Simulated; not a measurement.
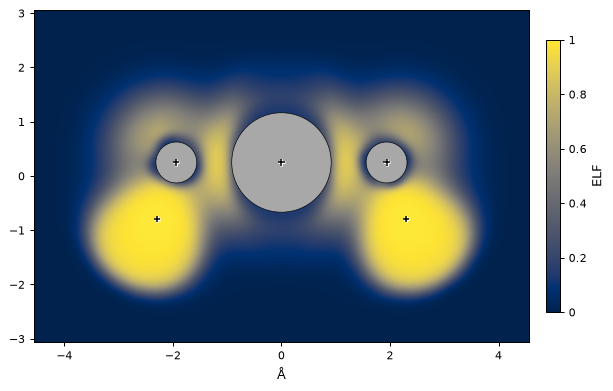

The electron localisation function on a plane through atoms (crosses mark nuclei in the plane; grey discs cover the cores).

These are results of isolated molecule in a Gaussian basis; Kohn-Sham density functional theory, functional PBE0, not measurements.

Candidates:
A. C$_{2}$H$_{6}$Ga (charge +1)
B. C$_{3}$H$_{2}$Zn (triplet)
C. C$_{3}$H$_{8}$B (doublet)

**Which system is this?**

Candidate A: C$_{2}$H$_{6}$Ga on the plane of atoms Ga3, C1 and H5, which holds C, Ga and H. C–Ga (1.94 Å): the ELF peaks at about 0.90 in the valence shell of C, 0.7 Å from its nucleus, and is about 0.60 at the midpoint. C–H (1.09 Å): the ELF climbs to about 1 towards the hydrogen, as it does in any bond to H: an ordinary covalent bond to hydrogen.

Cost: 3 timed runs behind this (inputs of 6 to 12 atoms) needed 7.2 to 9 s of wall time each, on 1 to 2 threads of Arm Neoverse V2. The hosts were shared, so the times are rough. The program was a development build.
